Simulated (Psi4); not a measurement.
**HfF4 (SMILES F[Hf](F)(F)F) at PBE/def2-SVP (core potential)**

Aim: the vertical singlet–triplet gap of HfF4 at PBE/def2-SVP (core potential), from 2 runs. 

The calculation is run with Psi4 1.11.

24 further runs of the same task are left out: 24 that didn't finish.

## (1) The system as given

The species is HfF4 (5 atoms), meant as a singlet with charge 0. As SMILES, `F[Hf](F)(F)F`. The shape is that of a PBE0-D4/def2-TZVP optimisation.

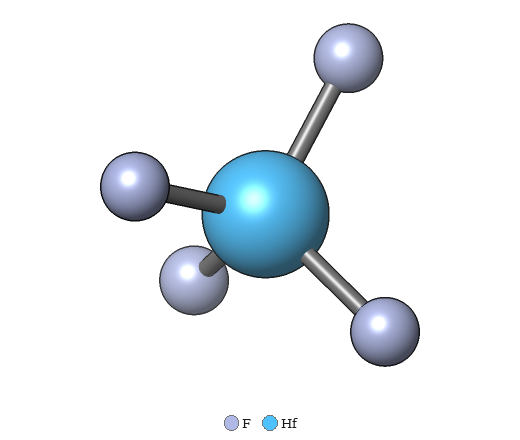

Viewed from a chosen angle; fluorine light blue, hafnium blue.

## (2) Energy and forces at PBE/def2-SVP (core potential)

Contents of job.json:

```json
{
 "schema_name": "qcschema_input",
 "schema_version": 1,
 "molecule": {
  "schema_name": "qcschema_molecule",
  "schema_version": 2,
  "symbols": ["F", "Hf", "F", "F", "F"],
  "geometry": [-1.71719413, -0.21172492, 3.13964768, 0.0, 0.0, 0.0, 3.06679873, -1.84664037, 0.18848128, -2.0658108, -1.37511591, -2.58697837, 0.7162062, 3.43346229, -0.74113169],
  "molecular_charge": 0,
  "molecular_multiplicity": 1,
  "fix_symmetry": "c1",
  "fix_com": true,
  "fix_orientation": true
 },
 "driver": "gradient",
 "model": {
  "method": "pbe",
  "basis": "def2-SVP"
 },
 "keywords": {
  "puream": true,
  "e_convergence": 1e-09,
  "d_convergence": 1e-08,
  "scf_type": "pk",
  "dft_radial_points": 99,
  "dft_spherical_points": 590,
  "scf_properties": ["MAYER_INDICES", "QUADRUPOLE", "WIBERG_LOWDIN_INDICES"]
 }
}
```

Command:

```sh
$ psi4 --qcschema job.json -n 1 --memory 2200MB
```

stdout:

```text
[...]
    !!!  WARNING: ECP capability is in beta. Please check occupations closely.  !!!
[...]
  Running in c1 symmetry.
[...]
  Nuclear repulsion =  203.528571473602000
[...]
  Multiplicity = 1
[...]
  Nalpha       = 24
  Nbeta        = 24
[...]
    Number of basis functions: 88
[...]
   @RKS iter   1:  -446.82085500938632   -7.55079e-01   9.98856e-03 DIIS/ADIIS
[...]
   @RKS iter  11:  -447.07359612771177   -1.47793e-12   6.36030e-09 DIIS
[...]
    Orbital Energies [Eh]
    ---------------------
    Doubly Occupied:
       1A    -24.265202     2A    -24.265130     3A    -24.265128
       4A    -24.265126     5A     -2.406919     6A     -1.313502
       7A     -1.313502     8A     -1.313501     9A     -1.046356
      10A     -1.019076    11A     -1.019075    12A     -1.019074
      13A     -0.411621    14A     -0.411620    15A     -0.411619
      16A     -0.405733    17A     -0.400933    18A     -0.400932
      19A     -0.365857    20A     -0.365856    21A     -0.365855
      22A     -0.363904    23A     -0.363904    24A     -0.363903
[...]
  @RKS Final Energy:  -447.07359612771177
   => Energetics <=
    Nuclear Repulsion Energy =            203.5285714736019997
    One-Electron Energy =               -1043.0905415542558785
    Two-Electron Energy =                 440.0286950859909894
    DFT Exchange-Correlation Energy =     -47.5403211330488773
    Empirical Dispersion Energy =           0.0000000000000000
    VV10 Nonlocal Energy =                  0.0000000000000000
    Total Energy =                       -447.0735961277117667
[...]
 Multipole Moments:
 ------------------------------------------------------------------------------------
     Multipole            Electronic (a.u.)      Nuclear  (a.u.)        Total (a.u.)
 ------------------------------------------------------------------------------------
 L = 1.  Multiply by 2.5417464519 to convert [e a0] to [Debye]
 Dipole X            :          0.0000105           -0.0000000            0.0000105
 Dipole Y            :          0.0001834           -0.0001702            0.0000132
 Dipole Z            :         -0.0001802            0.0001701           -0.0000101
 Magnitude           :                                                    0.0000197
 L = 2.  Multiply by 1.3450342976 to convert [e a0^2] to [Debye ang]
 Quadrupole XX       :       -187.3205512          154.2108214          -33.1097298
 Quadrupole XY       :         -0.0008966            0.0008525           -0.0000441
[...]
  -Total Gradient:
     Atom            X                  Y                   Z
    ------   -----------------  -----------------  -----------------
       1        0.004735250364     0.000805324530    -0.008557462729
       2        0.000004563815     0.000001384108    -0.000000536993
       3       -0.008554649692     0.005236921599    -0.000553859652
       4        0.005645433769     0.003954921428     0.007302703347
       5       -0.002043230603    -0.009293117097     0.001959902233
[...]
```

The result, in JSON:

```text
{
 "driver": "gradient",
 "model": {
  "method": "pbe",
  "basis": "def2-SVP"
 },
 "success": true,
 "return_result": [0.004735250364423543, 0.0008053245302500223, -0.008557462728905174, 4.563815246675013e-06, 1.3841080409431737e-06, -5.369931064178648e-07, -0.00855464969224734, 0.005236921598620117, -0.0005538596524087593, 0.0056454337691650425, 0.003954921427536284, 0.007302703347151301, -0.0020432306030658404, -0.009293117097244424, 0.0019599022326821716],
 "properties": {
  "calcinfo_nbasis": 88,
  "calcinfo_nmo": 88,
  "calcinfo_nalpha": 24,
  "calcinfo_nbeta": 24,
  "calcinfo_natom": 5,
  "nuclear_repulsion_energy": 203.528571473602,
  "return_energy": -447.07359612771177,
  "return_gradient": [0.004735250364423543, 0.0008053245302500223, -0.008557462728905174, 4.563815246675013e-06, 1.3841080409431737e-06, -5.369931064178648e-07, -0.00855464969224734, 0.005236921598620117, -0.0005538596524087593, 0.0056454337691650425, 0.003954921427536284, 0.007302703347151301, -0.0020432306030658404, -0.009293117097244424, 0.0019599022326821716],
  "scf_one_electron_energy": -1043.0905415542559,
  "scf_two_electron_energy": 440.028695085991,
  "scf_xc_energy": -47.54032113304888,
  "scf_dipole_moment": [1.0493385128595989e-05, 1.3217510372642849e-05, -1.0108711217093891e-05],
  "scf_total_energy": -447.07359612771177,
  "scf_total_gradient": [0.004735250364423543, 0.0008053245302500223, -0.008557462728905174, 4.563815246675013e-06, 1.3841080409431737e-06, -5.369931064178648e-07, -0.00855464969224734, 0.005236921598620117, -0.0005538596524087593, 0.0056454337691650425, 0.003954921427536284, 0.007302703347151301, -0.0020432306030658404, -0.009293117097244424, 0.0019599022326821716],
  "scf_iterations": 11
 }
}
```

Wall time 33 s (1 thread of Intel Xeon at 2.50GHz (Skylake/Cascade Lake), shared host); peak memory 0.84 GiB.

## (3) The triplet, same level

Contents of input.dat:

```
memory 2200 mb

molecule {
  0 3
  F
  Hf 1 R2
  F 2 R3 1 A3
  F 2 R4 3 A4 1 D4
  F 2 R5 3 A5 1 D5

  R2 = 1.897008
  R3 = 1.897
  A3 = 109.47077
  R4 = 1.897008
  A4 = 109.47141
  D4 = -119.99983
  R5 = 1.897002
  A5 = 109.4711
  D5 = 120.00002
  symmetry c1
  no_reorient
  no_com
}

set reference uks
set puream true
set e_convergence 1e-09
set d_convergence 1e-08
set scf_type pk
set dft_radial_points 99
set dft_spherical_points 590
set maxiter 100

e_tot, wfn = gradient("pbe/def2-SVP", return_wfn=True)
oeprop(wfn, "MAYER_INDICES", "MULLIKEN_CHARGES", "DIPOLE", title="PBE")
print_variables()
```

Command:

```sh
$ psi4 -i input.dat -o output.dat -n 1
```

output.dat, cut to the lines that bear on the results:

```text
[...]
    !!!  WARNING: ECP capability is in beta. Please check occupations closely.  !!!
[...]
  Running in c1 symmetry.
[...]
  Nuclear repulsion =  203.528549454583668
[...]
  Multiplicity = 3
[...]
  Nalpha       = 25
  Nbeta        = 23
[...]
    Number of basis functions: 88
[...]
   @UKS iter   1:  -446.53715518483779   -4.81553e-01   8.35907e-03 ADIIS/DIIS
[...]
   @UKS iter  49:  -446.76442809567402   -7.38964e-12   8.95857e-09 DIIS
[...]
   @S^2 Observed:                2.001189805E+00
[...]
  @UKS Final Energy:  -446.76442809567402
   => Energetics <=
    Nuclear Repulsion Energy =            203.5285494545836684
    One-Electron Energy =               -1041.5073905742410716
    Two-Electron Energy =                 438.6274351367831059
    DFT Exchange-Correlation Energy =     -47.4130221127996876
    Empirical Dispersion Energy =           0.0000000000000000
    VV10 Nonlocal Energy =                  0.0000000000000000
    Total Energy =                       -446.7644280956740204
[...]
  -Total Gradient:
     Atom            X                  Y                   Z
    ------   -----------------  -----------------  -----------------
       1       -0.019089226833     0.010924448726     0.045672384094
       2        0.000002657053    -0.000004451320    -0.000006043924
       3        0.018920785941     0.046764559243    -0.005019370847
       4       -0.031077687121    -0.039563197670    -0.005061186249
       5        0.031053810948    -0.017750229460    -0.035666976747
[...]
 Multipole Moments:
 ------------------------------------------------------------------------------------
     Multipole            Electronic (a.u.)      Nuclear  (a.u.)        Total (a.u.)
 ------------------------------------------------------------------------------------
 L = 1.  Multiply by 2.5417464519 to convert [e a0] to [Debye]
 Dipole X            :         -0.0000010            0.0000504            0.0000494
 Dipole Y            :          0.0000581           -0.0000993           -0.0000412
 Dipole Z            :          0.0000497           -0.0000982           -0.0000485
 Magnitude           :                                                    0.0000806
[...]
  Mulliken Charges: (a.u.)
   Center  Symbol    Alpha    Beta     Spin     Total
       1     F     4.71026  4.45633  0.25393 -0.16659
       2    HF     6.15898  5.17464  0.98434  0.66638
       3     F     4.71025  4.45635  0.25390 -0.16660
[...]
```

It took 1.9 min on 1 thread of Intel Xeon at 2.50GHz (Skylake/Cascade Lake), shared host; peak memory 0.84 GiB.

## (4) Results

At PBE/def2-SVP (core potential):

| quantity | value |
| --- | --- |
| singlet: total energy | -447.07360 Eh |
| singlet: dipole moment | 0.00 D |
| singlet: HOMO energy | -9.90 eV |
| singlet: LUMO energy | -1.53 eV |
| singlet: HOMO–LUMO gap | 8.38 eV |
| singlet: largest force on an atom | 0.517 eV/Å |
| triplet: total energy | -446.76443 Eh |
| triplet: dipole moment | 0.00 D |
| triplet: HOMO energy (highest over α and β) | -2.12 eV |
| triplet: ⟨S²⟩ | 2.001 |
| triplet: largest force on an atom | 2.607 eV/Å |
| vertical energy of the triplet above the singlet | 8.413 eV |

At this shape the triplet lies 8.41 eV (194 kcal/mol) above the singlet. The largest force (singlet) is 0.52 eV/Å: the shape isn't a stationary point for this species at this level. Mulliken charges (triplet) run from -0.17 on F3 to +0.67 on Hf2.
